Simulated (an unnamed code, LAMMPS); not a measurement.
# Amorphous poly(vinylidene fluoride) (as short chains C12F10H16) at 300 K (114 atoms): cost and accuracy of settings, part 3 of 3

One fixed geometry of amorphous poly(vinylidene fluoride) (as short chains C12F10H16) at 300 K (114 atoms) is solved on a ladder of settings. A setting counts as converged where the r.m.s. difference of forces stays under 1 % of the r.m.s. force.

unnamed code; Kohn-Sham DFT, PBE+D3(BJ), PAW (set soft_2), plane waves.

The cell: 36 C, 30 F and 48 H. The network of contacts between molecules at the start is that of the classical potential that made the cell. The density was typed from a rule of thumb and may lie off the real one at this temperature. The Brillouin zone is sampled at Γ only, in a cell whose shortest periodic width is 10 Å.

So far. Step 8 (Own harder PAW set (1050 eV)): Forces differ from the reference by 14 meV/Å r.m.s., 1.3 % of their size; the pressure by +0.070 GPa. It took 19 s and 11 cycles; the reference's time can't be set against it, since the two runs asked for unlike analyses. Step 9 (Functional LDA (no dispersion)): Forces differ from the reference by 311 meV/Å r.m.s., 30 % of their size; the pressure by -3.8 GPa and the gap by -0.24 eV.

### Step 11. The reference in detail

The comparisons rest on this run, so its electronic structure is set out here.

Length of the force by element:

```csv
element,coordination,atoms,mean length of the force (eV/Å),spread,least,most
C,all,36,2.17,0.871,0.640,4.02
F,all,30,1.54,0.792,0.427,3.43
H,all,48,1.05,0.638,0.278,2.84
```

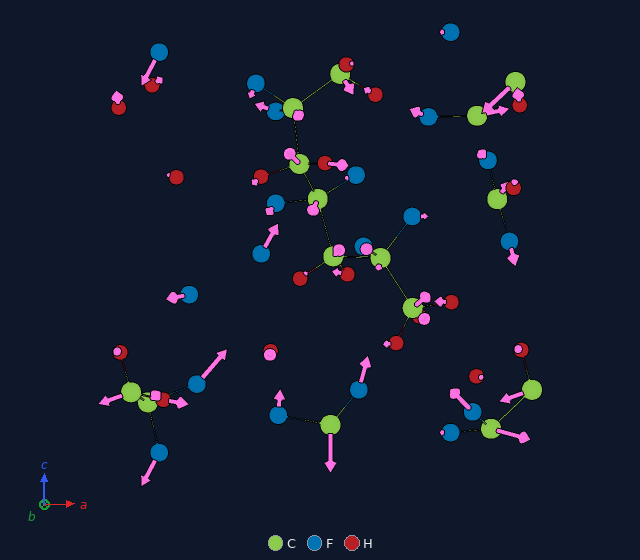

Forces as arrows; the longest in the cell is 4.02 eV/Å. Drawn is a slice 4 Å thick, seen along the normal of the ac plane. Bonds to atoms that aren't drawn are left out.

Intrinsic-atomic-orbital charges by element:

```csv
element,coordination,atoms,mean charge (e),spread,least,most
C,all,36,-0.0166,0.507,-0.593,0.599
F,all,30,-0.296,0.0146,-0.315,-0.260
H,all,48,0.198,0.018,0.162,0.234
```

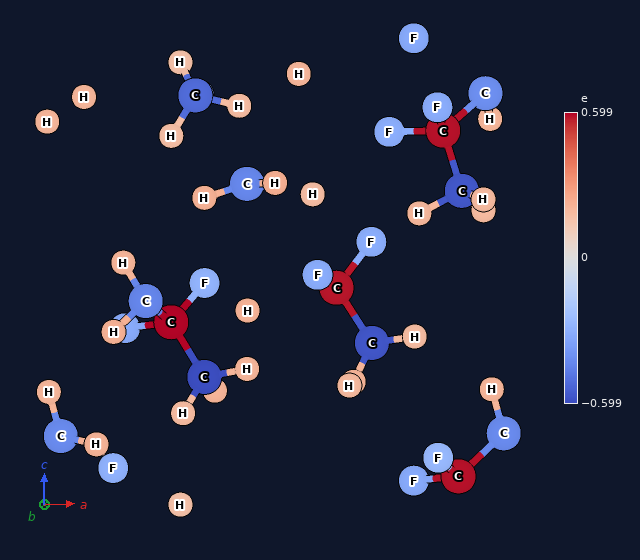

Atoms coloured by intrinsic-atomic-orbital charge. Drawn is a slice 4 Å thick, seen along the normal of the ac plane. Bonds to atoms that aren't drawn are left out.

States in the cell by windows of 1 eV, zero at the Fermi level; the larger projections on atomic orbitals stand beside the total:

```csv
from (eV),to (eV),total,F p,C p,H s
-10,-9,10.2,3.4,2.1,1.1
-9,-8,21.2,8.9,3.9,2.6
-8,-7,17.4,9.7,5.3,0.6
-7,-6,34.3,17.0,12.9,1.6
-6,-5,26.2,11.8,10.0,2.9
-5,-4,27.5,12.7,9.6,4.3
-4,-3,38.8,22.7,10.5,4.8
-3,-2,73.1,47.7,16.3,7.8
-2,-1,38.8,17.7,14.3,5.9
-1,0,12.3,5.3,6.3,0.5
0,1,1.7,0.7,0.9,0.0
1,5,0.0,0.0,0.0,0.0
```

The curve was stored every 0.10 eV, coarse against its broadening of 0.08 eV, so these counts are rough.

With fixed occupations the program's Fermi level is the highest filled level; weight inside the gap is the broadening of levels at its edges.

Between -26 and -10 eV lie 100 more states.

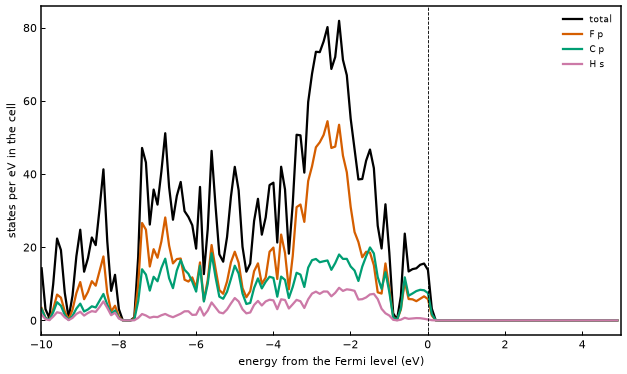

Total and projected density of states, with the broadening of the input.

The levels nearest the highest filled one (over half full), pooled over k-points and spins:

```csv
level less the highest filled one (eV),occupation
-0.608,2
-0.567,2
-0.400,2
-0.258,2
-0.128,2
0,2
6.07,0
6.77,0
6.92,0
7.10,0
7.18,0
7.25,0
```

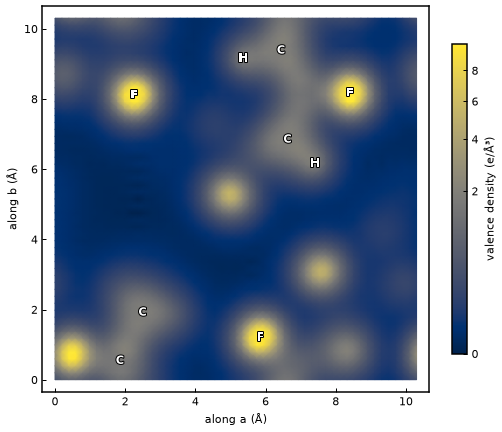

Valence density in the ab plane at fractional z = 0.136, with atoms of C and F and H within 0.2 Å of it. It is the smooth field of the valence electrons, not physical close to the nuclei. The map starts off the cell's origin, so that atoms lie inside it. The colour scale is stretched toward low values.

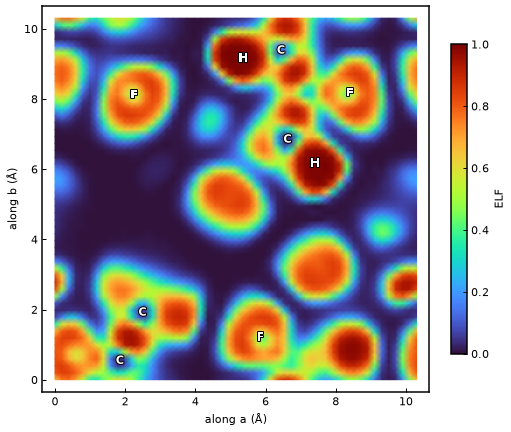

ELF in the ab plane at fractional z = 0.136, with atoms of C and F and H within 0.2 Å of it. It is the smooth field of the valence electrons, not physical close to the nuclei. The map starts off the cell's origin, so that atoms lie inside it.

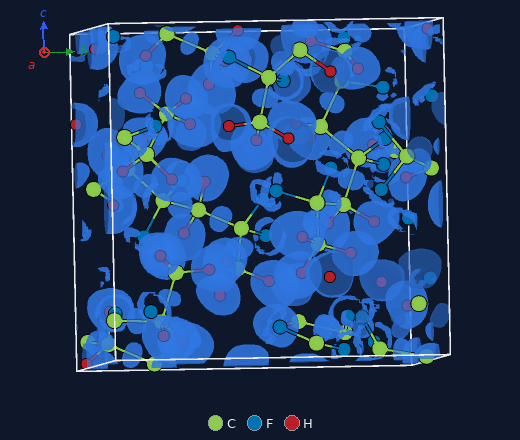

Surface of ELF = 0.85. Bonds to atoms that aren't drawn are left out.

Mean intrinsic-atomic-orbital charges: C -0.02, F -0.30, H +0.20 e.

### Step 12. Local order

These statistics describe the geometry on which the runs were made.

Density 1.60 g/cm³, 9.590 Å³ an atom.

g(r), total and by pair (bins of 0.2 Å):

```csv
r (Å),total,H-H,H-C,H-F,C-C,C-F,F-F
1.00,1.61,0.00,6.10,0.00,0.00,0.00,0.00
1.20,1.15,0.00,4.17,0.00,0.00,0.25,0.00
1.40,1.36,0.00,0.00,0.00,3.08,6.35,0.00
1.60,0.80,0.81,0.00,0.00,6.55,0.00,0.00
1.80,0.57,3.20,0.00,0.00,0.00,0.00,0.00
2.00,0.35,0.18,1.13,0.00,0.00,0.00,0.24
2.20,1.47,0.23,3.17,0.86,0.00,1.18,2.83
2.40,1.54,1.56,0.04,2.12,1.45,3.32,1.17
2.60,1.14,0.95,0.69,1.90,1.75,0.35,1.88
2.80,1.17,1.04,1.12,1.59,0.00,1.68,0.73
3.00,0.82,0.87,0.79,0.97,0.22,1.03,0.64
3.20,0.84,1.03,0.37,1.65,0.33,0.67,0.68
3.40,0.78,0.75,0.90,1.03,0.12,0.62,0.83
3.60,0.66,0.81,0.74,0.54,0.25,0.80,0.68
3.80,0.93,0.94,0.99,0.90,0.97,0.86,0.88
4.00,0.89,1.02,1.00,0.77,0.59,0.80,1.15
4.20,0.88,0.66,1.02,0.63,0.76,1.19,1.09
4.40,0.97,1.10,0.98,1.05,0.93,0.92,0.60
4.60,1.02,1.13,0.97,0.95,1.11,0.97,1.14
4.80,1.13,1.03,1.01,1.28,1.43,1.05,1.13
5.00,1.00,0.92,0.98,1.13,1.02,0.90,1.16
```

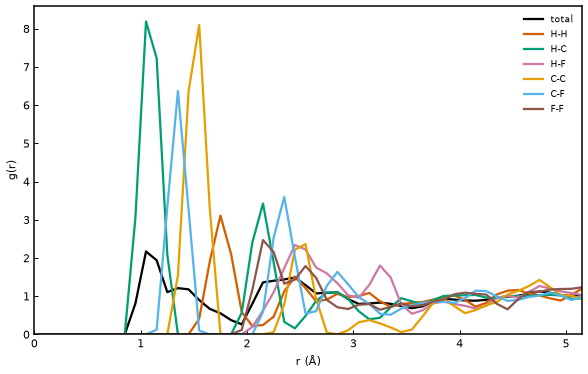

Pair distribution functions, lightly smoothed.

Bonds by pair of elements; cutoffs follow the first minimum of g(r), held within bounds set by covalent radii, and pairs that aren't listed don't count as bonded:

```csv
pair A-B,cutoff (Å),bonds,mean length (Å),spread (Å),shortest (Å),B about A,A about B
H-C,1.34,48,1.09,0.032,1.03,1,1.33
C-C,1.85,33,1.51,0.027,1.47,1.83,1.83
C-F,1.62,30,1.36,0.027,1.29,0.833,1
```

How many atoms have how many bonded neighbours:

```csv
element,mean,1,4
C,4,0,36
F,1,30,0
H,1,48,0
```

Bond angles, per cent of each kind in bins of 5°:

```csv
angle (°),C-C-H,C-C-F,H-C-H,C-C-C,F-C-F
95–100,0.0,0.0,3.0,0.0,6.7
100–105,14.1,10.0,18.2,6.7,6.7
105–110,39.7,55.0,42.4,16.7,73.3
110–115,38.5,35.0,30.3,50.0,13.3
115–120,7.7,0.0,6.1,26.7,0.0
```

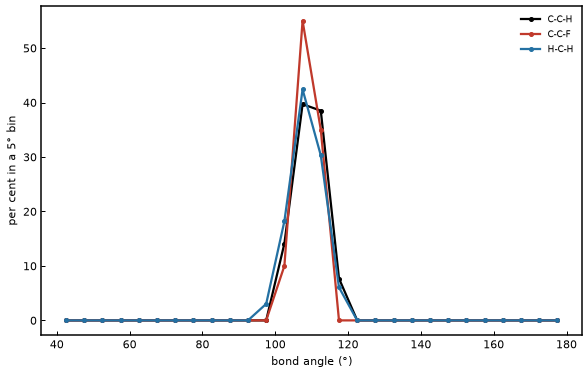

Distributions of the most common bond angles.

Bond angles (no mean is given where the spread exceeds 20°):

```csv
angle,count,mean (°),spread (°)
C-C-H,78,110,3.9
C-C-F,60,109,3.1
H-C-H,33,108,4.7
C-C-C,30,112,3.8
F-C-F,15,107,3.4
```

With the cutoffs above, all C atoms have 4, all F atoms have 1 and all H atoms have 1 bonded neighbour. The C-C-H angle averages 110° with a spread of 4°.

A closer look about C14, which bears the longest force: 16 atoms, nearest first, numbered in the order of the input, with positions taken from that point.

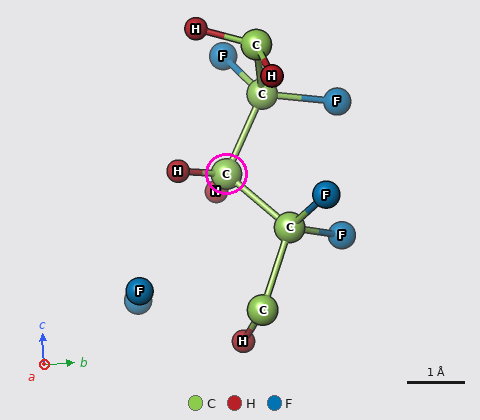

The atoms of the table, within 3.0 Å (arrows a, b, c point along x, y, z); some may hide others; the central atom is ringed.

```csv
atom,x,y,z,distance (Å),bonds,intrinsic-atomic-orbital charge (e),Fx,Fy,Fz (eV/Å)
C14,0.00,0.00,0.00,0.00,4,-0.43,-0.56,3.94,0.52
H33,0.60,-0.83,0.09,1.03,1,0.23,1.45,-2.13,-0.01
H32,-1.01,-0.22,-0.30,1.07,1,0.22,-0.49,-0.42,-0.37
C11,-0.12,0.70,1.38,1.55,4,0.57,0.41,-1.32,-0.57
C15,0.54,1.08,-1.00,1.57,4,0.57,-0.56,-2.12,-0.82
F16,-0.48,1.97,-1.18,2.34,1,-0.29,-0.43,0.65,-0.69
F13,-1.12,0.01,2.08,2.36,1,-0.31,-0.29,0.23,-0.75
F12,-0.47,2.00,1.18,2.37,1,-0.30,-1.16,0.44,0.40
F17,1.58,1.79,-0.45,2.43,1,-0.28,-0.41,-0.07,-0.11
C10,1.09,0.67,2.25,2.59,4,-0.40,0.73,-0.82,-1.16
C18,0.90,0.55,-2.43,2.65,4,-0.39,0.68,2.36,0.34
H31,2.01,0.95,1.69,2.79,1,0.21,-0.61,-0.29,0.36
H30,1.18,-0.37,2.59,2.87,1,0.20,0.25,0.22,0.01
F58,-1.11,-1.70,-2.15,2.96,1,-0.28,1.17,1.03,1.89
H35,0.02,0.15,-2.96,2.97,1,0.21,0.28,0.14,0.24
F20,1.53,-1.59,-1.99,2.97,1,-0.31,0.18,-1.70,-0.12
```

The column of bonds counts only the pairs H-C within 1.34 Å, C-C within 1.85 Å, C-F within 1.62 Å; other neighbours, such as metal atoms beside each other in a compound, aren't counted, and periodic images can show an atom twice.

### Step 13. Summary of results

```json
{
 "free energy per atom": "-298.6285 eV/atom",
 "pressure": "5.97 GPa",
 "r.m.s. force component": "1.023 eV/Å",
 "gap (highest filled to lowest empty level)": "6.067 eV",
 "wall time of the 7 DFT runs": "6.1 min"
}
```

No finished run tests a higher cutoff or a denser k-mesh on its own, so convergence there is open. Of the numerical variants, support functions high (0.60 %) and support functions medium (0.60 %) stay within 1 % of the reference; cutoff 350 eV (2.6 %) and cutoff 250 eV (26 %) lie over 1 %. Among the changes of functional, dispersion, potentials or spin set against this reference, functional LDA (no dispersion) moves the forces most, by 311 meV/Å r.m.s. (30 %). At 114 atoms the fastest of the runs at a preset level, support functions medium, takes roughly 10.0 times the time of plane waves (whose run also made extra analyses, so the like-for-like ratio is larger), in 12 SCF cycles against 9. In energy the support functions at preset levels lie below plane waves at 420 eV. Their grid holds more waves than that cutoff, so part of the difference is likely the reference's own basis error.

The highest filled and lowest empty levels differ by 6.07 eV (at Γ alone); a semilocal functional tends to put such gaps too low. In a disordered cell it changes from sample to sample, and tail or defect levels can set it. With the cutoffs above, all C atoms have 4, all F atoms have 1 and all H atoms have 1 bonded neighbour.

What to keep in mind: The force components of 1.0 eV/Å r.m.s. hold both thermal displacement and the mismatch between the potential that made the cell and DFT, above all in bond lengths inside molecules. The pressure of 6.0 GPa is that of one thermal frame, in which the classical model's bond lengths enter as well as the volume, without the kinetic term and with the strain of bonds inside molecules.

Measured cost of this study's runs, whether or not they are used above (H8C6F5, 114 atoms), on shared hosts:

| program | run | level | k-mesh | cutoff | hardware | wall time |
| --- | --- | --- | --- | --- | --- | --- |
| unnamed code | SCF and DOS | PBE+D3(BJ) | 1×1×1 | 420 eV | 8 threads of Intel Xeon Platinum 8488C (Sapphire Rapids) | 6 s |
| unnamed code | SCF and DOS (altered settings) | PBE+D3(BJ) | 1×1×1 | 250 eV | 8 threads of Intel Xeon Platinum 8488C (Sapphire Rapids) | 3.7 s |
| unnamed code | SCF and DOS | PBE+D3(BJ) | 1×1×1 | 350 eV | 8 threads of Intel Xeon Platinum 8488C (Sapphire Rapids) | 3.7 s |
| unnamed code | SCF and DOS | PBE+D3(BJ), medium-accuracy support functions | 1×1×1 | 631 eV | 8 threads of Intel Xeon Platinum 8488C (Sapphire Rapids) | 60 s |
| unnamed code | SCF and DOS | PBE+D3(BJ), high-accuracy support functions | 1×1×1 | 795 eV | 8 threads of Intel Xeon Platinum 8488C (Sapphire Rapids) | 4.4 min |
| unnamed code | SCF and DOS | PBE+D3(BJ) | 1×1×1 | 1050 eV | 8 threads of Intel Xeon Platinum 8488C (Sapphire Rapids) | 19 s |
| unnamed code | SCF and DOS | LDA | 1×1×1 | 420 eV | 8 threads of Intel Xeon Platinum 8488C (Sapphire Rapids) | 4.9 s |

[Logs are printed without paths, hosts, clocks, repeated set-up lines and the standing remarks that a program may print on its own settings, such as how far it seeks lower states.]

[Hosts, paths, dates, database ids (printed as entryN), source tags and the programs' standing remarks are cut or masked in the printed files.]
